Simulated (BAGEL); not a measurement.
# CH3F2NSi (SMILES FC(F)=N[SiH3]) at HF/3-21G (density fitting with qzvpp-jkfit)

Aim: the vertical singlet–triplet gap of CH3F2NSi at HF/3-21G (density fitting with qzvpp-jkfit), from 2 runs. 

Program for the calculation: BAGEL 1.2.2.

4 further runs of the same task are left out: 3 that didn't finish, 1 set aside as unsound or not needed.

### Step 1. The system as given

The species is CH3F2NSi (8 atoms), meant as a singlet with charge 0. SMILES: `FC(F)=N[SiH3]`. The coordinates come from a PBE0-D4/def2-TZVP relaxation.

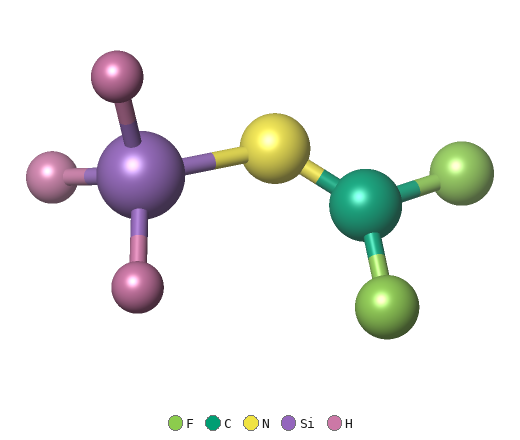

The structure, seen from a chosen angle (fluorine green, carbon teal, nitrogen yellow, silicon purple, hydrogen pink).

### Step 2. The energy at HF/3-21G (density fitting with qzvpp-jkfit)

job.json

```json
{ "bagel": [

{
  "title": "molecule",
  "basis": "3-21g",
  "df_basis": "qzvpp-jkfit",
  "angstrom": true,
  "geometry": [
    { "atom": "F", "xyz": [       2.154400,      -1.432200,       0.932000 ] },
    { "atom": "C", "xyz": [       0.973400,      -0.966100,       0.602200 ] },
    { "atom": "F", "xyz": [       0.076200,      -1.822100,       1.064300 ] },
    { "atom": "N", "xyz": [       0.782500,       0.072400,      -0.017600 ] },
    { "atom": "Si", "xyz": [      -0.679000,       0.844400,      -0.540400 ] },
    { "atom": "H", "xyz": [      -0.704100,       2.192700,       0.073000 ] },
    { "atom": "H", "xyz": [      -0.608400,       0.959200,      -2.015800 ] },
    { "atom": "H", "xyz": [      -1.902800,       0.094700,      -0.153800 ] }
  ]
},

{
  "title": "hf"
},

{
  "title": "print",
  "file": "orbitals.molden",
  "orbitals": true
}

]}
```

The run is started by

```bash
$ BAGEL_NUM_THREADS=1 BAGEL job.json > job.out
```

Log:

```text
* using 1 threads per process

  ===============================================================
  ===============================================================

  *** Geometry ***

  { "atom" : "F", "xyz" : [      4.071226,     -2.706466,      1.761225 ] },
  { "atom" : "C", "xyz" : [      1.839459,     -1.825664,      1.137993 ] },
  { "atom" : "F", "xyz" : [      0.143997,     -3.443270,      2.011236 ] },
  { "atom" : "N", "xyz" : [      1.478711,      0.136816,     -0.033259 ] },
  { "atom" : "Si", "xyz" : [     -1.283124,      1.595685,     -1.021208 ] },
  { "atom" : "H", "xyz" : [     -1.330556,      4.143602,      0.137950 ] },
  { "atom" : "H", "xyz" : [     -1.149709,      1.812625,     -3.809310 ] },
  { "atom" : "H", "xyz" : [     -3.595771,      0.178957,     -0.290640 ] },

  Number of auxiliary basis functions:      488

  Since a DF basis is specified, we compute 2- and 3-index integrals:
    o Being stored without compression. Storage requirement is 0.012 GB

  Number of basis functions:       55
  Number of electrons      :       48

    * METHOD: MOLECULE                             0.18

  *** RHF ***

  === Nuclear Repulsion ===
   224.8907112618

      * DIIS with orbital gradients will be used.

  === RHF iteration (3-21g) ===
      0       -578.54381551          0.02868186           0.04
      1       -578.67412878          0.01820123           0.03
      2       -578.73613554          0.00176751           0.04
      3       -578.73761466          0.00104316           0.04
      4       -578.73796392          0.00026186           0.03
      5       -578.73802920          0.00008548           0.04
      6       -578.73803550          0.00002336           0.03
      7       -578.73803586          0.00000582           0.04
      8       -578.73803588          0.00000172           0.03
      9       -578.73803588          0.00000095           0.04
     10       -578.73803588          0.00000021           0.04
     11       -578.73803588          0.00000009           0.04
     12       -578.73803588          0.00000003           0.04
     13       -578.73803588          0.00000001           0.04
     14       -578.73803588          0.00000000           0.04
    * SCF iteration converged.

    * Permanent dipole moment:
           (    0.643090,    -0.129381,     0.106483) a.u.

    * METHOD: HF                                   0.65

    * METHOD: PRINT                                0.00

  ===============================================================
```

It took 1.2 s on 1 thread of Intel Xeon Platinum 8488C (Sapphire Rapids), shared host; peak memory 0.084 GiB.

### Step 3. The triplet, same level

Edit job.json of step 2 so:

```diff
@@ -20,3 +20,4 @@
 {
-  "title": "hf"
+  "title": "uhf",
+  "nopen": 2
 },
```

The run is started by

```bash
$ BAGEL_NUM_THREADS=1 BAGEL job.json > job.out
```

Log:

```text
* using 1 threads per process

  ===============================================================
  ===============================================================

  *** Geometry ***

  { "atom" : "F", "xyz" : [      4.071226,     -2.706466,      1.761225 ] },
  { "atom" : "C", "xyz" : [      1.839459,     -1.825664,      1.137993 ] },
  { "atom" : "F", "xyz" : [      0.143997,     -3.443270,      2.011236 ] },
  { "atom" : "N", "xyz" : [      1.478711,      0.136816,     -0.033259 ] },
  { "atom" : "Si", "xyz" : [     -1.283124,      1.595685,     -1.021208 ] },
  { "atom" : "H", "xyz" : [     -1.330556,      4.143602,      0.137950 ] },
  { "atom" : "H", "xyz" : [     -1.149709,      1.812625,     -3.809310 ] },
  { "atom" : "H", "xyz" : [     -3.595771,      0.178957,     -0.290640 ] },

  Number of auxiliary basis functions:      488

  Since a DF basis is specified, we compute 2- and 3-index integrals:
    o Being stored without compression. Storage requirement is 0.012 GB

  Number of basis functions:       55
  Number of electrons      :       48

    * METHOD: MOLECULE                             0.17

  *** Open-shell HF ***

  === Nuclear Repulsion ===
   224.8907112618

      * DIIS with orbital gradients will be used.

  === UHF iteration (3-21g) ===
      0       -578.24357419          0.05177105           0.09
      1       -578.43367045          0.03348358           0.08
      2       -578.50959290          0.01773374           0.08
      3       -578.53639011          0.00436588           0.08
      4       -578.54588535          0.00170416           0.08
      5       -578.54661751          0.00054352           0.08
      6       -578.54683808          0.00017984           0.08
      7       -578.54694831          0.00005407           0.08
      8       -578.54697583          0.00003430           0.08
      9       -578.54698606          0.00002604           0.08
     10       -578.54699031          0.00002425           0.08
     11       -578.54699142          0.00002419           0.08
     12       -578.54699162          0.00002426           0.08
     13       -578.54699143          0.00002426           0.08
     14       -578.54699144          0.00002428           0.08
     15       -578.54698805          0.00002045           0.08
     16       -578.54698565          0.00001332           0.08
     17       -578.54698383          0.00000554           0.08
     18       -578.54698389          0.00000226           0.08
     19       -578.54698390          0.00000093           0.11
     20       -578.54698391          0.00000052           0.12
     21       -578.54698391          0.00000027           0.08
     22       -578.54698391          0.00000017           0.08
     23       -578.54698391          0.00000015           0.08
     24       -578.54698391          0.00000014           0.09
     25       -578.54698391          0.00000012           0.08
     26       -578.54698391          0.00000010           0.08
     27       -578.54698391          0.00000008           0.08
     28       -578.54698391          0.00000005           0.08
     29       -578.54698391          0.00000003           0.08
     30       -578.54698391          0.00000001           0.08
     31       -578.54698391          0.00000001           0.08
    * SCF iteration converged.

    * S^2 (UHF) is 2.0167

    * Permanent dipole moment:
           (    0.826002,    -0.681819,     0.439563) a.u.

    * METHOD: UHF                                  2.79

    * METHOD: PRINT                                0.01

  ===============================================================
```

It took 3.3 s on 1 thread of Intel Xeon Platinum 8488C (Sapphire Rapids), shared host; peak memory 0.086 GiB.

### Step 4. Outcome

Level: HF/3-21G (density fitting with qzvpp-jkfit).

| quantity | value |
| --- | --- |
| singlet: total energy | -578.73804 Eh |
| singlet: dipole moment | 1.69 D |
| singlet: HOMO energy | -12.06 eV |
| singlet: LUMO energy | 4.05 eV |
| singlet: HOMO–LUMO gap | 16.10 eV |
| triplet: total energy | -578.54698 Eh |
| triplet: dipole moment | 2.94 D |
| triplet: ⟨S²⟩ | 2.017 |
| vertical energy of the triplet above the singlet | 5.199 eV |

What this shows: At this shape the triplet lies 5.20 eV (120 kcal/mol) above the singlet.
